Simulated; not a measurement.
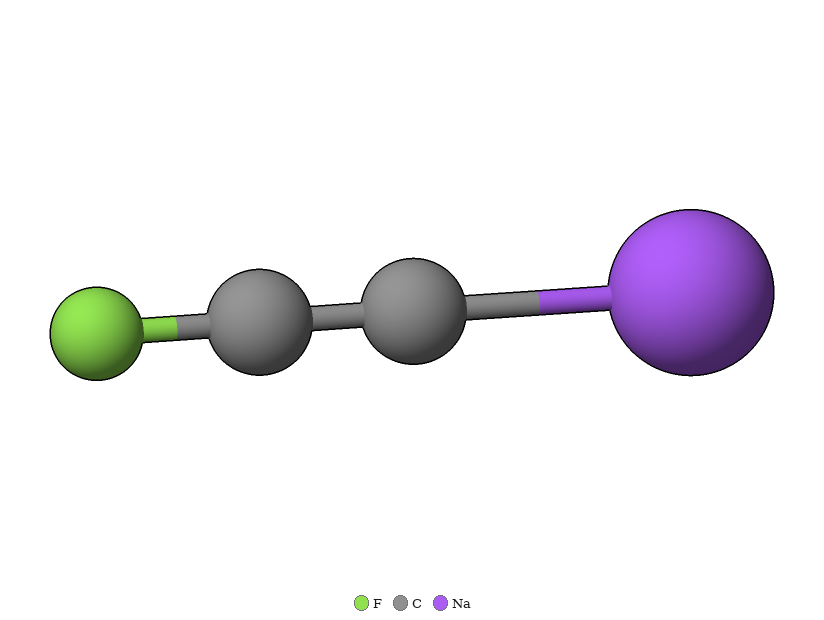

Ball-and-stick drawing of a structure. Every bond is drawn as one stick, whatever its order.

Describe the molecule.

Formula C₂FNa. As SMILES it reads `FC#[C][Na]`. Among its groups: alkyne, C–F bond. This geometry has C∞v symmetry. All atoms lie on one line. Coordination: 2 C linear.

The parts below concern this one geometry. Atoms keep their numbers from picture to picture. Computed geometry: PBE0-D4/def2-TZVP optimisation. No frequency run is at hand to confirm it as a minimum.

Electronic properties

No frequency run is at hand to confirm it as a minimum. Level of theory: RKS PBE0-D4/def2-TZVPP.

What is the LUMO energy (Kohn–Sham orbital)?

−1.45 eV.

Give the HOMO energy (Kohn–Sham orbital) at this level.

−5.76 eV.

Charges

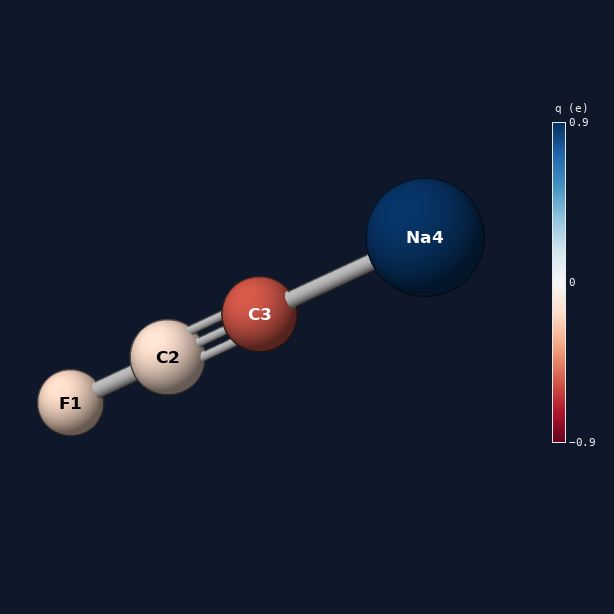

Atoms are coloured by their Mulliken charges. No frequency run is at hand to confirm it as a minimum. Method: RKS PBE0-D4/def2-TZVP.

Give the Mulliken charges atom by atom.

| atom | value (e) |
| --- | --- |
| F1 | −0.17 |
| C2 | −0.15 |
| C3 | −0.56 |
| Na4 | 0.88 |

Dipole moment

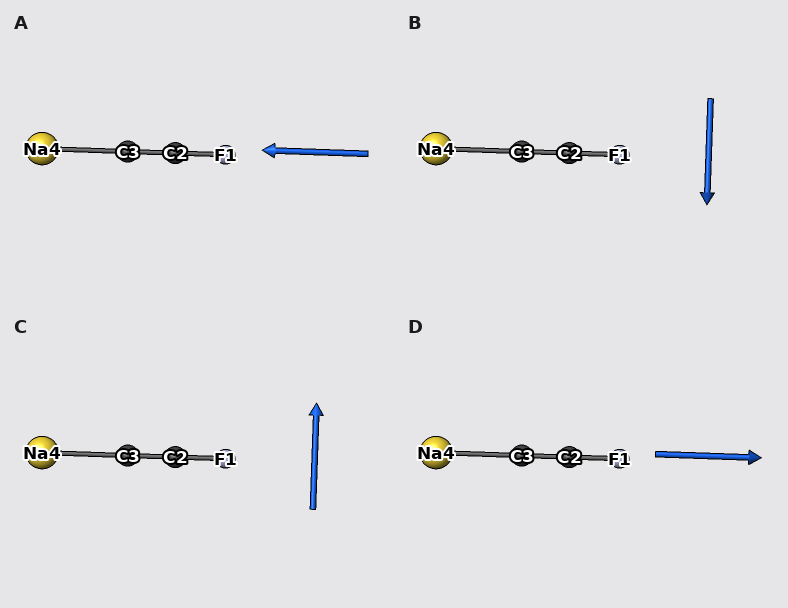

The same molecule four times, each with an arrow. No frequency run is at hand to confirm it as a minimum. Level of theory: RKS PBE0-D4/def2-TZVP.

Which arrow points along the dipole moment, from the negative to the positive end?

A. The dipole moment is 8.20 D; it points from the side of F1 to the side of Na4 (the outermost atoms at the two ends).

Mulliken values depend strongly on the basis set and can even reverse the polarity of a bond.

Wall times with 4 atoms in the input: PBE0-D4/def2-TZVPP, 1.4 s; PBE0-D4/def2-TZVP relaxation, 12 s. They ran on 2 threads of Arm Neoverse V1. Launch command: `dft run in.yaml --threads 2 --pin off --events-out ev --progress --plain --max-ram 4352MiB`. The times give a sense of scale, and aren't a controlled comparison. The hosts were shared, so the times are rough. The program was a development build.
